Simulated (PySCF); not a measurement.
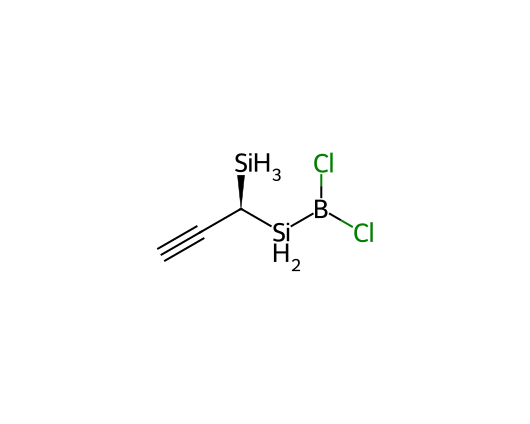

The geometry was computed by an optimisation with GFN2-xTB. No frequency run is at hand to confirm it as a minimum. Level of theory: CAM-B3LYP/def2-SVPD, gas phase (PySCF 2.14.0). Excitations: vertical, linear response.

Computed properties:

The species is C₃H₇BCl₂Si₂ (`C#C[C@@H]([SiH3])[SiH2]B(Cl)Cl`).
- dipole moment: 0.21 D
- HOMO energy (Kohn–Sham orbital): −8.70 eV
- LUMO energy (Kohn–Sham orbital): −1.25 eV
- HOMO–LUMO gap: 7.45 eV
- mean static polarisability: 127.8 bohr³
- lowest vertical singlet excitation: 4.67 eV
- its oscillator strength: 0.027
- brightest of the 8 lowest singlets: 6.68 eV
- its oscillator strength: 0.08

The geometry is semi-empirical. Around B, Si such bond lengths and angles can be off by a tenth of an ångström or more and by several degrees, and values that hang on the shape move with them.

The TDDFT CAM-B3LYP/def2-SVPD run behind this (15 atoms in its input) took 70 s (wall time) on one thread of Arm Neoverse V2, with a peak memory of 1.2 GiB. The host was shared with other jobs.
